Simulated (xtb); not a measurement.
## Geometry relaxation of C2H6N4NiS2 (part 1 of 3)

The run: geometry relaxation of C2H6N4NiS2 (cis-Ni(SCN)2(NH3)2). Method and program: GFN2-xTB (xtb 6.7.1 later snapshot).

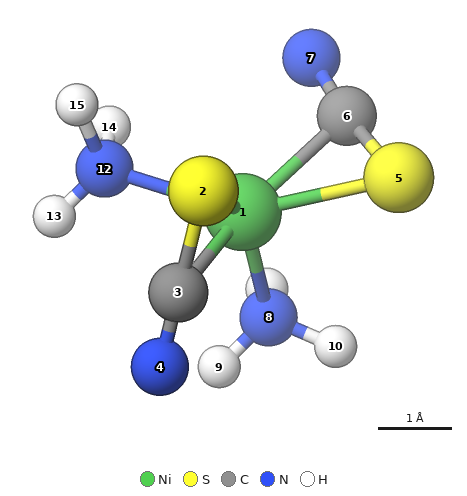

**Figure 1.** The input geometry (ball-and-stick view, seen at an oblique angle; atoms are numbered from 1 in the order of the input). Sticks mark near contacts. Bond lengths as drawn: C–N 1.10 to 1.29 Å, C–Ni 2.08 to 2.20 Å, C–S 1.55 to 1.60 Å, H–N 0.97 to 1.20 Å, Ni–S 2.26 to 2.29 Å and N–Ni 2.08 to 2.11 Å.

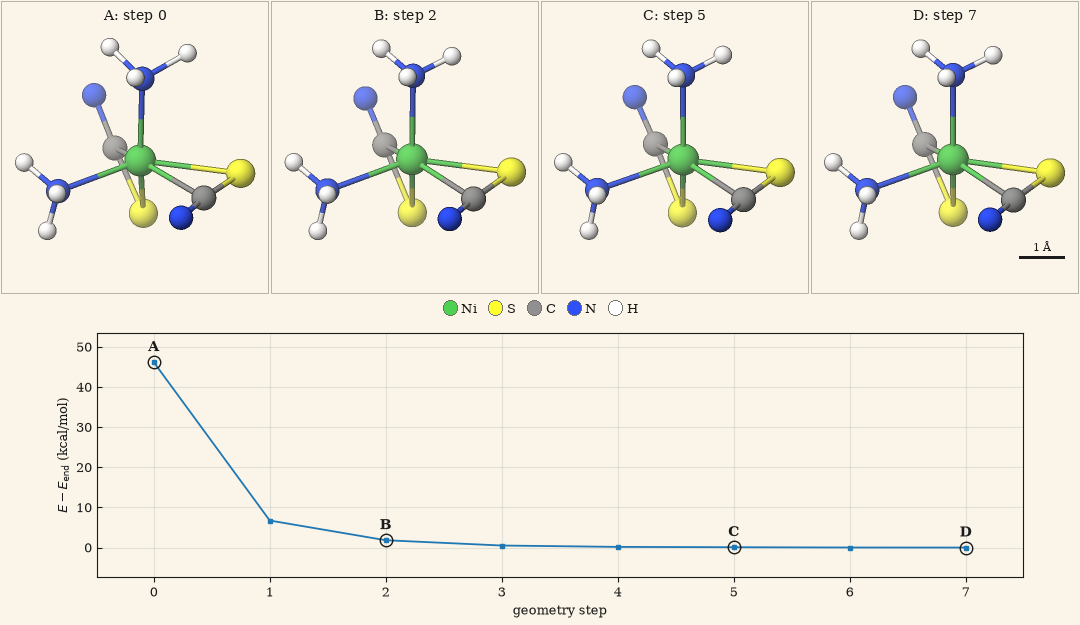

**Figure 2.** Frames of the relaxation (ball-and-stick view, seen at a tilt) above the curves, on which the letters mark them (steps are counted from 0).

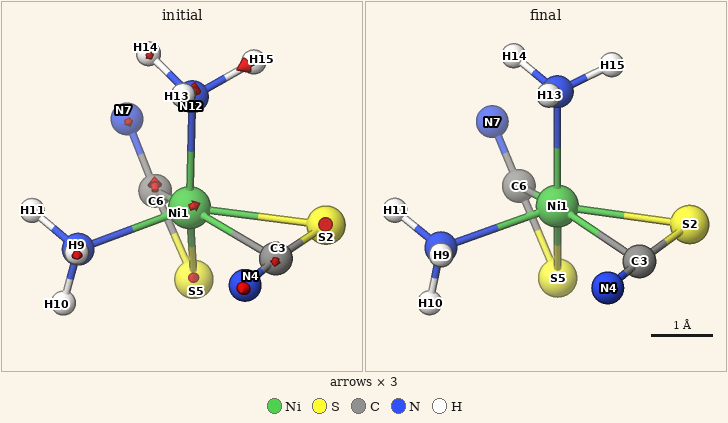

**Figure 3.** Before (left) and after (right) the relaxation, at one scale (ball-and-stick view, seen at a tilt). The red arrows give the displacements, magnified 3 times. The largest move after the best rigid fit is that of H15, 0.13 Å. By element the largest moves are H 0.13 Å, N 0.11 Å, S 0.10 Å, C 0.09 Å, Ni 0.07 Å. Among the contacts that change: N12–H15 1.203 → 1.019 Å, C6–N7 1.291 → 1.161 Å, S2–C3 1.546 → 1.661 Å, N12–H14 1.112 → 1.018 Å. Among the angles that change: H14–N12–H15 98.6° → 108.2°, Ni1–N12–H13 119.8° → 113.6°, Ni1–C6–S5 74.8° → 69.8°. After 7 geometry steps the energy has fallen by 46.2 kcal/mol. (Atoms are counted from 1 in the order of the input.)

The input that produced these results follows, with the program's output.

### The input (start.xyz)
```
15
cis-Ni(SCN)2(NH3)2
Ni     0.34830000     0.44928000    -0.06625000
S      2.31761000     0.62978000    -1.22606000
C      1.14810000     0.08636000    -2.07921000
N      0.36969000    -0.27933000    -2.76621000
S      0.42046000     2.66594000     0.39281000
C      0.28182000     1.65184000     1.62367000
N      0.24554000     0.93553000     2.69741000
N     -1.71122000     0.29284000    -0.31311000
H     -1.93515000    -0.37313000    -0.97766000
H     -2.13043000     1.19405000    -0.53555000
H     -2.17610000    -0.01519000     0.55402000
N      0.75910000    -1.54748000     0.45955000
H      0.44031000    -2.26972000    -0.10306000
H      0.38559000    -1.76109000     1.48543000
H      1.93867000    -1.65682000     0.67050000
```

Launched with:
```bash
xtb start.xyz -c 0 -o sloppy | tee xtb.out
```

### Log
```
* xtb version 6.7.1
   ID    Z sym.   atoms
    1   28 Ni     1
    2   16 S      2, 5
    3    6 C      3, 6
    4    7 N      4, 7, 8, 12
    5    1 H      9-11, 13-15

           -------------------------------------------------
          |                Calculation Setup                |
           -------------------------------------------------

          program call               : xtb start.xyz -c 0 -o sloppy
          coordinate file            : start.xyz
          omp threads                :                     1

molecular fragmentation (1/2 indicates fragments):
111111111112222
# atoms in fragment 1/2:    11     4
 fragment masses (1/2) :      191.89       17.03
CMA distance (Bohr)    :   4.902
constraining FC (au)   :  0.0500

           -------------------------------------------------
          |                 G F N 2 - x T B                 |
           -------------------------------------------------

      * Hamiltonian:
        H0-scaling (s, p, d)           1.850000    2.230000    2.230000
        zeta-weighting                 0.500000
      * Dispersion:
        s8                             2.700000
        a1                             0.520000
        a2                             5.000000
        s9                             5.000000
      * Repulsion:
        kExp                           1.500000    1.000000
        rExp                           1.000000
      * Coulomb:
        alpha                          2.000000
        third order                    shell-resolved
        anisotropic                    true
        a3                             3.000000
        a5                             4.000000
        cn-shift                       1.200000
        cn-exp                         4.000000
        max-rad                        5.000000

          ...................................................
          :                      SETUP                      :
          :.................................................:
          :  # basis functions                  60          :
          :  # atomic orbitals                  57          :
          :  # shells                           27          :
          :  # electrons                        56          :
          :  max. iterations                   250          :
          :  Hamiltonian                  GFN2-xTB          :
          :  restarted?                      false          :
          :  GBSA solvation                  false          :
          :  PC potential                    false          :
          :  electronic temp.          300.0000000     K    :
          :  accuracy                    1.0000000          :
          :  -> integral cutoff          0.2500000E+02      :
          :  -> integral neglect         0.1000000E-07      :
          :  -> SCF convergence          0.1000000E-05 Eh   :
          :  -> wf. convergence          0.1000000E-03 e    :
          :  Broyden damping             0.4000000          :
          :  net charge                          0          :
          :  unpaired electrons                  0          :
          ...................................................

 iter      E             dE          RMSdq      gap      omega  full diag
   1    -30.2601296 -0.302601E+02  0.863E+00    0.55       0.0  T
   2    -30.4107920 -0.150662E+00  0.484E+00    0.38       1.0  T
   3    -30.4184411 -0.764917E-02  0.382E+00    0.51       1.0  T
   4    -30.5274755 -0.109034E+00  0.209E+00    0.63       1.0  T
   5    -30.5544279 -0.269523E-01  0.119E+00    0.47       1.0  T
   6    -30.5579563 -0.352843E-02  0.362E-01    0.50       1.0  T
   7    -30.5580350 -0.786794E-04  0.223E-01    0.49       1.0  T
   8    -30.5581076 -0.725946E-04  0.154E-01    0.50       1.0  T
   9    -30.5581276 -0.199788E-04  0.895E-02    0.50       1.0  T
  10    -30.5581521 -0.245625E-04  0.516E-02    0.50       1.0  T
  11    -30.5581547 -0.260519E-05  0.236E-02    0.50       1.1  T
  12    -30.5581544  0.386365E-06  0.164E-02    0.50       1.6  T
  13    -30.5581554 -0.104401E-05  0.733E-03    0.50       3.5  T
  14    -30.5581556 -0.216379E-06  0.238E-03    0.50      10.9  T
  15    -30.5581556 -0.112233E-07  0.114E-03    0.50      22.6  T
  16    -30.5581556 -0.143060E-08  0.636E-04    0.50      40.6  T
  17    -30.5581556 -0.947054E-09  0.262E-04    0.50      98.7  T

   *** convergence criteria satisfied after 17 iterations ***

         #    Occupation            Energy/Eh            Energy/eV
      -------------------------------------------------------------
         1        2.0000           -0.7228678             -19.6702
       ...           ...                  ...                  ...
        22        2.0000           -0.4094738             -11.1423
        23        2.0000           -0.4003455             -10.8940
        24        2.0000           -0.3965513             -10.7907
        25        2.0000           -0.3929883             -10.6938
        26        2.0000           -0.3832118             -10.4277
        27        2.0000           -0.3787931             -10.3075
        28        1.9999           -0.3750836             -10.2065 (HOMO)
        29        0.0001           -0.3565676              -9.7027 (LUMO)
        30                         -0.2325171              -6.3271
        31                         -0.2306751              -6.2770
        32                         -0.1768386              -4.8120
        33                         -0.1753295              -4.7710
       ...                                ...                  ...
        57                          1.6362340              44.5242
      -------------------------------------------------------------
                  HL-Gap            0.0185161 Eh            0.5038 eV
             Fermi-level           -0.3658160 Eh           -9.9544 eV

 SCC (total)                   0 d,  0 h,  0 min,  0.017 sec
 SCC setup                      ...        0 min,  0.000 sec (  0.544%)
 Dispersion                     ...        0 min,  0.000 sec (  0.400%)
 classical contributions        ...        0 min,  0.000 sec (  0.077%)
 integral evaluation            ...        0 min,  0.002 sec ( 11.707%)
 iterations                     ...        0 min,  0.011 sec ( 62.692%)
 molecular gradient             ...        0 min,  0.004 sec ( 23.924%)
 printout                       ...        0 min,  0.000 sec (  0.552%)

         :::::::::::::::::::::::::::::::::::::::::::::::::::::
         ::                     SUMMARY                     ::
         :::::::::::::::::::::::::::::::::::::::::::::::::::::
         :: total energy             -30.199983392299 Eh    ::
         :: gradient norm              0.381784579590 Eh/a0 ::
         :: HOMO-LUMO gap              0.503847468540 eV    ::
         ::.................................................::
         :: SCC energy               -30.558036199636 Eh    ::
         :: -> isotropic ES            0.062528753112 Eh    ::
         :: -> anisotropic ES          0.004801401828 Eh    ::
         :: -> anisotropic XC          0.025762921414 Eh    ::
         :: -> dispersion             -0.017613546203 Eh    ::
         :: repulsion energy           0.358052807337 Eh    ::
         :: add. restraining           0.000000000000 Eh    ::
         :: total charge               0.000000000081 e     ::
         :::::::::::::::::::::::::::::::::::::::::::::::::::::

      -----------------------------------------------------------
     |                   =====================                   |
     |                        A N C O P T                        |
     |                   =====================                   |
     |               Approximate Normal Coordinate               |
     |                Rational Function Optimizer                |
      -----------------------------------------------------------

          ...................................................
          :                      SETUP                      :
          :.................................................:
          :   optimization level            sloppy          :
          :   max. optcycles                   200          :
          :   ANC micro-cycles                  20          :
          :   degrees of freedom                39          :
          :.................................................:
          :   RF solver                   davidson          :
          :   write xtbopt.log                true          :
          :   linear?                        false          :
          :   energy convergence         0.1000000E-03 Eh   :
          :   grad. convergence          0.6000000E-02 Eh/α :
          :   maximum RF displ.          1.0000000          :
          :   Hlow (freq-cutoff)         0.1000000E-01      :
          :   Hmax (freq-cutoff)         5.0000000          :
          :   S6 in model hess.         20.0000000          :
          ...................................................

generating ANC from exact Hessian ...
Using Lindh-Hessian (1995)
 Shifting diagonal of input Hessian by    1.0734057418123411E-002
 Lowest  eigenvalues of input Hessian
    0.010000    0.000000    0.000000    0.000000    0.000000    0.000000
    0.000000    0.011360    0.011931    0.012019    0.012498    0.012730
    0.012899    0.013185    0.013833    0.020029    0.024009    0.024041
 Highest eigenvalues
    1.123517    1.315489    1.350909    1.495424    2.342678    3.236601

........................................................................
.............................. CYCLE    1 ..............................
........................................................................

 iter      E             dE          RMSdq      gap      omega  full diag
   1    -30.5581556 -0.305582E+02  0.932E-05    0.50       0.0  T
   2    -30.5581556 -0.673950E-11  0.736E-05    0.50     350.9  T
   3    -30.5581556 -0.165272E-10  0.496E-05    0.50     520.5  T
     SCC iter.                  ...        0 min,  0.002 sec
     gradient                   ...        0 min,  0.004 sec
 * total energy  :   -30.1999834 Eh     change       -0.2292531E-09 Eh
   gradient norm :     0.3817844 Eh/α   predicted     0.0000000E+00 (-100.00%)
   displ. norm   :     0.3081186 α      lambda       -0.1004563E+00
   maximum displ.:     0.1247062 α      in ANC's #29, #30, #34, ...

........................................................................
.............................. CYCLE    2 ..............................
........................................................................

 iter      E             dE          RMSdq      gap      omega  full diag
   1    -30.5853642 -0.305854E+02  0.882E-01    0.52       0.0  T
   2    -30.5876821 -0.231785E-02  0.527E-01    0.53       1.0  T
   3    -30.5881160 -0.433941E-03  0.338E-01    0.52       1.0  T
   4    -30.5886335 -0.517494E-03  0.180E-01    0.53       1.0  T
   5    -30.5887187 -0.852553E-04  0.126E-01    0.53       1.0  T
   6    -30.5887486 -0.298921E-04  0.916E-02    0.53       1.0  T
   7    -30.5887545 -0.583158E-05  0.545E-02    0.53       1.0  T
   8    -30.5887524  0.208671E-05  0.392E-02    0.53       1.0  T
   9    -30.5887576 -0.518611E-05  0.136E-02    0.53       1.9  T
  10    -30.5887577 -0.862771E-07  0.794E-03    0.53       3.3  T
  11    -30.5887576  0.429878E-07  0.356E-03    0.53       7.3  T
  12    -30.5887577 -0.826940E-07  0.163E-03    0.53      15.9  T
  13    -30.5887577 -0.104618E-07  0.691E-04    0.53      37.3  T
  14    -30.5887577 -0.620755E-09  0.296E-04    0.53      87.1  T
     SCC iter.                  ...        0 min,  0.008 sec
     gradient                   ...        0 min,  0.004 sec
 * total energy  :   -30.2628672 Eh     change       -0.6288380E-01 Eh
   gradient norm :     0.1277981 Eh/α   predicted    -0.5499667E-01 ( -12.54%)
   displ. norm   :     0.2085875 α      lambda       -0.1845176E-01
   maximum displ.:     0.1172228 α      in ANC's #29, #20, #21, ...
```

Time and hardware: the xtb run behind this (15 atoms in its input) took 0.16 s of wall time on one thread of Arm Neoverse V1. The host was shared, so the time is rough.
